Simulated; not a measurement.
# SiC/AlN/Hf: a contact from a semiconductor to a metal, part 3 of 5

Is SiC/AlN/Hf a contact for electrons or for holes? The semiconductor is SiC zinc blende(111), undoped, with its far face capped by hydrogen, and the metal is Hf hcp(0001), with AlN zinc blende(111) between them (whole bilayers). After relaxation the nearest pair at the metal is Hf–Al at 3.23 Å, at a slant. The common net has a side of 3.097 Å, which strains the semiconductor by +0.0 %, the layer between by -0.5 % and the metal by -3.2 %, against typed lattice constants near PBE's. The first steps treat the bulk crystals alone.

PBE DFT, plane waves, PAW files (the session's first sound run).

So far. Step 4 (Relaxing the interfaces): The largest force component on a free atom ends at 0.022 eV/Å. At one or more of this run's solves the program warned of density in the dipole ramp over its bound, where dipole, forces and levels can be off.

## (5) The contact's transmission, atomic planes in the barrier 4, gap between the electrodes 7.79 Å

This step: PBE DFT, plane waves, PAW files; ballistic transmission by layer matching between semi-infinite leads.

System of this step: SiC/AlN/Hf. The cell holds 37 atoms: 10 C, 10 Si, 2 N, 2 Al, 12 Hf and 1 H. Its edges and angles: a = 3.097 Å, b = 3.097 Å, c = 88.769 Å, α = 90.0°, β = 90.0°, γ = 120.0°. Regions: left electrode, 20 atoms (10 C and 10 Si); barrier, 4 atoms (2 N and 2 Al); right electrode, 12 atoms (12 Hf). Vacuum lies along c.

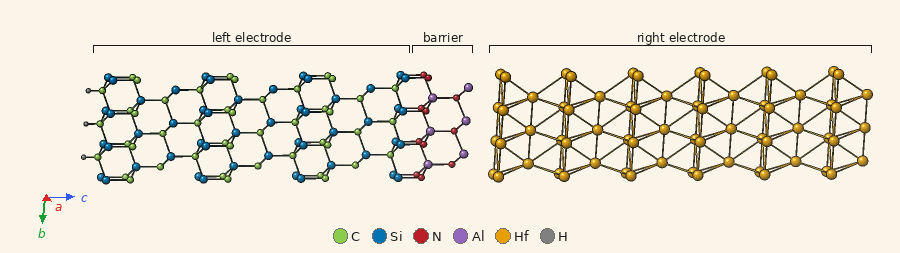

The cell of this step (carbon green, silicon blue, nitrogen red, aluminium purple, hafnium orange, hydrogen grey). 1×3×1 cells are drawn. Some periodic images of atoms are drawn too.

The semiconductor is one lead and the metal the other. The lead's open channels mark its band edges against the Fermi level.

The input, input.yaml:

```yaml
crystal:
  lattice:
    - [3.097, 0.0, 0.0]
    - [-1.5485, 2.6820806755, 0.0]
    - [0.0, 0.0, 88.768913552]
  atoms:
    - { symbol: C, position: [0.66666667, 0.33333333, 0.170104594] }
    - { symbol: Si, position: [0.0, 0.0, 0.1772254352] }
    - { symbol: C, position: [0.0, 0.0, 0.1985906071] }
    - { symbol: Si, position: [0.33333333, 0.66666667, 0.2057114482] }
    - { symbol: C, position: [0.33333333, 0.66666667, 0.2270766201] }
    - { symbol: Si, position: [0.66666667, 0.33333333, 0.2341974613] }
    - { symbol: C, position: [0.66666667, 0.33333333, 0.2555626332] }
    - { symbol: Si, position: [0.0, 0.0, 0.2626834744] }
    - { symbol: C, position: [0.0, 0.0, 0.2840486462] }
    - { symbol: Si, position: [0.33333333, 0.66666667, 0.2911694874] }
    - { symbol: C, position: [0.33333333, 0.66666667, 0.3125346593] }
    - { symbol: Si, position: [0.66666667, 0.33333333, 0.3196555005] }
    - { symbol: C, position: [0.66666667, 0.33333333, 0.3410206724] }
    - { symbol: Si, position: [0.0, 0.0, 0.3481415135] }
    - { symbol: C, position: [0.0, 0.0, 0.3695066854] }
    - { symbol: Si, position: [0.33333333, 0.66666667, 0.3766275266] }
    - { symbol: C, position: [0.33333333, 0.66666667, 0.3979926985] }
    - { symbol: Si, position: [0.66666667, 0.33333333, 0.4051135397] }
    - { symbol: C, position: [0.66666667, 0.33333333, 0.4266238458] }
    - { symbol: Si, position: [0.0, 0.0, 0.4333523128] }
    - { symbol: "N", position: [0.0, 0.0, 0.4536379017] }
    - { symbol: Al, position: [0.33333333, 0.66666667, 0.4614820342] }
    - { symbol: "N", position: [0.33333333, 0.66666667, 0.4824044707] }
    - { symbol: Al, position: [0.66666667, 0.33333333, 0.4907671769] }
    - { symbol: Hf, position: [0.0, 0.0, 0.5211137625] }
    - { symbol: Hf, position: [0.33333333, 0.66666667, 0.5492272153] }
    - { symbol: Hf, position: [0.0, 0.0, 0.5787379875] }
    - { symbol: Hf, position: [0.33333333, 0.66666667, 0.6080212257] }
    - { symbol: Hf, position: [0.0, 0.0, 0.6373044639] }
    - { symbol: Hf, position: [0.33333333, 0.66666667, 0.6665877022] }
    - { symbol: Hf, position: [0.0, 0.0, 0.6958709404] }
    - { symbol: Hf, position: [0.33333333, 0.66666667, 0.7251541786] }
    - { symbol: Hf, position: [0.0, 0.0, 0.7544374168] }
    - { symbol: Hf, position: [0.33333333, 0.66666667, 0.783720655] }
    - { symbol: Hf, position: [0.0, 0.0, 0.8130038932] }
    - { symbol: Hf, position: [0.33333333, 0.66666667, 0.8422871314] }
    - { symbol: H, position: [0.66666667, 0.33333333, 0.1577128686] }
kpoints:
  mp_grid: { grid: [12, 12, 1] }
scf:
  occupations: { method: fermi_dirac, width: 0.1 }
  max_iter: 150
hamiltonian:
  xc: pbe
efield:
  axis: 3
  dipole_correction: true
output:
  transmission:
    kmesh: [18, 18]
    e_range: [-2.5, 2.5]
    de: 0.05
    leads: [[8, 10], [30, 32]]
  dos: { projected: true, e_range: [-6, 5], de: 0.05 }
  write_potential: true
  write_density: true
  volumetric_format: npy
  elf: true
```

The run is started by

```sh
dft run input.yaml --threads 4 --pin off --max-ram 12288MiB --backend cpu --events-out ev --progress --plain --runs-dir out
```

Numbers of over 12 decimals in the logs are rounded to 6 here.

Log:

```text
[...]
Crystal: 37 atoms, lattice volume = 737.350 Å³
Basis set: ecut = 420 eV, 14337 PW (Γ)
Bands: 246, of which v1, the nominal top of the filled ones, is band 205 counted from 1 (204 counted from 0)
Symmetry: 6 space group operations
[...]
k-points: 19 of 144 (time reversal used)
[...]
SCF iter   1: F=—  HF=-199391.685334 eV  |F-HF|=—  |Δ(HF+E_count)|=         —  Δρ=1.35e-2  dr2=6.94e2  ethr=1.77e-3  p=-0.019 e·Å  D=-4.72e-3 V/Å  ΔV_dip=0.42 eV  dr2_dipole=4.82e2  V_vac-E_F(+/−)=4.56/4.14 eV  ⟨swp⟩=7.3  Hψ=20762  notcnv=0  defer=111
[...]
SCF iter  19: F=-199390.410696 eV  HF=-199390.410696 eV  |F-HF|=1.13e-8  |Δ(HF+E_count)|=   2.51e-8  Δρ=9.31e-7  dr2=1.84e-8  ethr=2.44e-11  p=-0.071 e·Å  D=-1.75e-2 V/Å  ΔV_dip=1.55 eV  dr2_dipole=5.97e-10  V_vac-E_F(+/−)=4.43/2.88 eV  ⟨swp⟩=16.6  Hψ=20071  notcnv=0
SCF 1 converged in 19 iterations: F = -199390.410696 eV  dr2 = 1.84e-8
[...]
transmission: 223 of 2220 steps passed
transmission: 447 of 2220 steps passed
[...]
transmission: 2220 of 2220 steps passed
WARN: The output density's exchange-correlation potential varies sharply where the density is thin. Do not read a vacuum level from v_tot or v_xc, or from such a field of the output density. On a cell that repeats whose density bears no net charge and no dipole along the vacuum's axis use v_es (v_loc + v_h of the components); under efield.dipole_correction with no amplitude use v_es + v_field, which holds any externa [...]
SCF converged after 19 iterations
Free energy (F): -199390.410696 eV
[...]
Internal energy: -199389.995185 eV  (E = F + TS)
E sigma→0 (E₀):  -199390.202940 eV
Entropy (-TS):   -0.415510 eV (-11.230 meV/atom)
Fermi energy:    9.826484 eV
Dipole field:    D = -0.017499 V/Å  (p = -0.071308 e·Å, saw-weighted, corrected)
Work function:   Φ+ = 4.4293 eV   Φ− = 2.8759 eV
[...]
--- Band table (eV; the first three rows and the last of 19) ---
  k-point 0: bands = [... 201 lower, 10.2970, 10.5085, 10.6612, 10.7407, 11.0717, 11.0717, 11.0805, 11.0805, ... 37 higher]
  k-point 1: bands = [... 201 lower, 10.2942, 10.4574, 10.4983, 10.5239, 10.7994, 10.8301, 10.8970, 10.9425, ... 37 higher]
  k-point 2: bands = [... 201 lower, 9.9562, 9.9894, 10.0534, 10.1657, 10.2892, 10.3453, 10.4860, 10.6484, ... 37 higher]
  k-point 18: bands = [... 201 lower, 8.5858, 8.7011, 8.9034, 9.7405, 9.7454, 9.7842, 9.7967, 9.8533, ... 37 higher]
--- Transmission ---
  basis      : 73 plane waves across, 60 finite elements along
  points     : 37, standing for a mesh of 18 x 18
  energies   : 101 from -2.500000 to 2.500000 eV about the Fermi level, 0.050000 eV apart; the leads are filled to 0.000000 eV, and channels, transmission and decay are at 0.000000 eV
  crystal 0  : C1Si1, at the sites [8, 10], period 2.5287 Å, over 22.76 Å; its Hamiltonian steps by up to 43.4 meV: too much for a lead, lay more layers or, if its atoms are ordered, name the step of that order
    offset         : up to 0.0000 Å between an atom of the period and one for which it stands
    channels       : 0.000000e0 a spin
    conductance    : none, the energies end too early or step too widely for 300 K: set another output.transmission.e_range or a lower de, or, where they end at an eighth of basis.ecutwfc, a higher one
    slowest decay  : 0.0190 /Å at (0.5000, 0.0000)
  crystal 1  : Hf2, at the sites [30, 32], period 5.1989 Å, over 25.99 Å; its Hamiltonian steps by up to 7.7 meV
[...]
channels       : 6.296296e-1 a spin
[...]
slowest decay  : 0.0568 /Å at (0.2222, 0.0000)
  junction   : crystal 0 to crystal 1, 26.48 to 58.57 Å
    transmission   : 0.000000e0 a spin
[...]
```

Run time: 8.1 min. Hardware: 4 threads of Arm Neoverse V1, shared host; peak memory 5.8 GiB; 32 min of CPU time.

In the SCF lines HF is the Harris–Foulkes energy and dr2 the Hartree energy of the density residual, in eV; the loop may stop once dr2 is under the threshold and the program's other checks hold. Hψ counts applications of the Hamiltonian.

Numbers from this step:

```yaml
free_energy: -199390.4107 eV
fermi_energy: 9.826 eV
level_to_which_the_leads_are_filled: 0 eV from the Fermi level
transmission_at_the_fermi_level_a_spin_zone_mean: 0
channels_of_the_lower_lead: 0
channels_of_the_upper_lead: 0.6296
potential_step_in_the_lower_lead: 43.4 meV
potential_step_in_the_upper_lead: 7.7 meV
work_function_upper_face: 4.429 eV
work_function_lower_face: 2.876 eV
dipole_moment: -0.07131 e·Å
dipole_field: -0.01750 V/Å
```

One spin. The transmission, zone mean by energy, zero at the Fermi level:

| energy (eV) | transmission, zone mean |
| --- | --- |
| -2.5000 | 0.00861 |
| -2.2500 | 0.00164 |
| -2.0000 | 2.8e-4 |
| -1.7500 | 0 |
| -1.5000 | 0 |
| -1.2500 | 0 |
| -1.0000 | 0 |
| -0.7500 | 0 |
| -0.5000 | 0 |
| -0.2500 | 0 |
| 0.0000 | 0 |
| 0.2500 | 0 |
| 0.5000 | 0 |
| 0.7500 | 0.0493 |
| 1.0000 | 0.152 |
| 1.1000 | 0.134 |
| 1.2500 | 0.0639 |
| 1.3500 | 0.0809 |
| 1.5000 | 0.0538 |
| 1.7500 | 0.0560 |
| 1.8000 | 0.0645 |
| 2.0000 | 0.0510 |
| 2.2500 | 0.0374 |
| 2.5000 | 0.0598 |

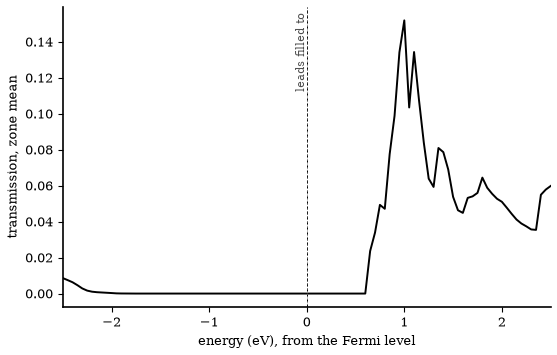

Transmission, zone mean, plotted against energy.

One spin. Open channels, zone mean against energy, zero at the Fermi level:

| energy (eV) | lower lead | upper lead |
| --- | --- | --- |
| -2.500 | 1.17 | 0.667 |
| -2.000 | 0.583 | 0.552 |
| -1.500 | 0.157 | 0.664 |
| -1.000 | 0 | 1.25 |
| -0.500 | 0 | 0.528 |
| 0.000 | 0 | 0.630 |
| 0.500 | 0.120 | 1.37 |
| 1.000 | 0.213 | 1.06 |
| 1.500 | 0.343 | 0.756 |
| 2.000 | 0.602 | 0.948 |
| 2.500 | 0.806 | 1.05 |

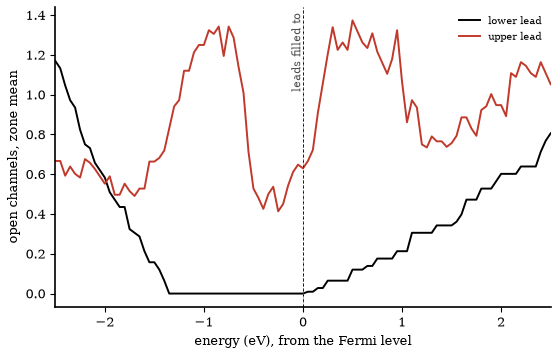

Open channels, zone mean, plotted against energy.

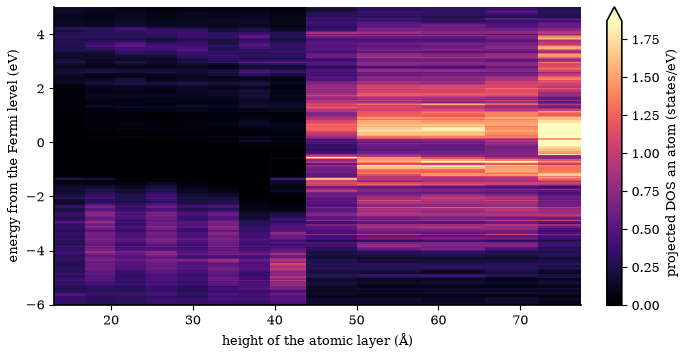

Projected DOS an atom over height of the atomic layer and energy from the Fermi level. Layers: H C Si C Si C Si C Si C Si C Si C Si C Si C Si C Si N Al N Al Hf Hf Hf Hf Hf Hf Hf Hf Hf Hf Hf Hf; projections on atoms miss part of the total, and the computed bands can run out at the top of the range; a column is the mean of 3 neighbouring layers, the last of those left over.

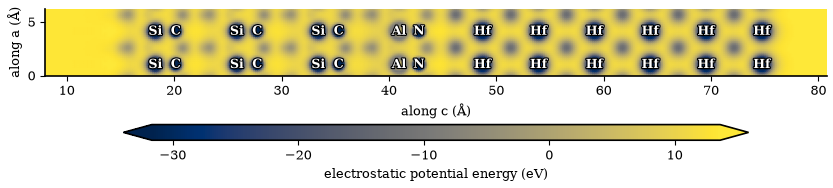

Electrostatic potential energy in the ca plane at fractional y = 0.667, with atoms of Si and C and Al and N and Hf within 0.2 Å of it. With pseudopotentials it is smooth inside the atoms' cores, unlike the true potential. The far vacuum is left out of the map.

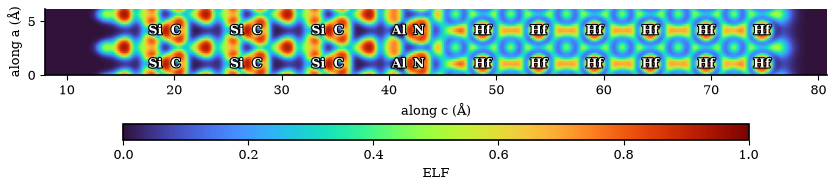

ELF in the ca plane at fractional y = 0.667, with atoms of Si and C and Al and N and Hf within 0.2 Å of it. It is the smooth field of the valence electrons, not physical close to the nuclei. The far vacuum is left out of the map.

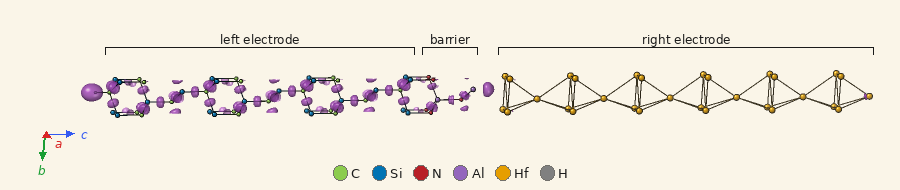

Surface of ELF = 0.85. H lies hidden behind other atoms in this view.

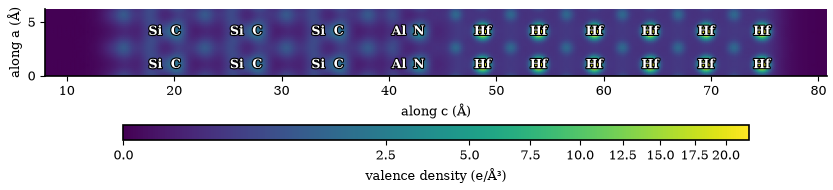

Valence density in the ca plane at fractional y = 0.667, with atoms of Si and C and Al and N and Hf within 0.2 Å of it. It is the smooth field of the valence electrons, not physical close to the nuclei. The colour scale is stretched toward low values. The far vacuum is left out of the map.

The semiconductor's channels close between -1.40 and +0.05 eV. In the worse lead the potential repeats within 43 meV, which the program flags as too much for a lead, so a field runs through the lead, as a polar stacking gives, or the lead is short.

(Part 3 of 5 ends here.)

[Logs are printed without paths, hosts, clocks, repeated set-up lines and the standing remarks that a program may print on its own settings, such as how far it seeks lower states.]

[Hosts, paths, dates, database ids (printed as entryN), source tags and the programs' standing remarks are cut or masked in the printed files.]
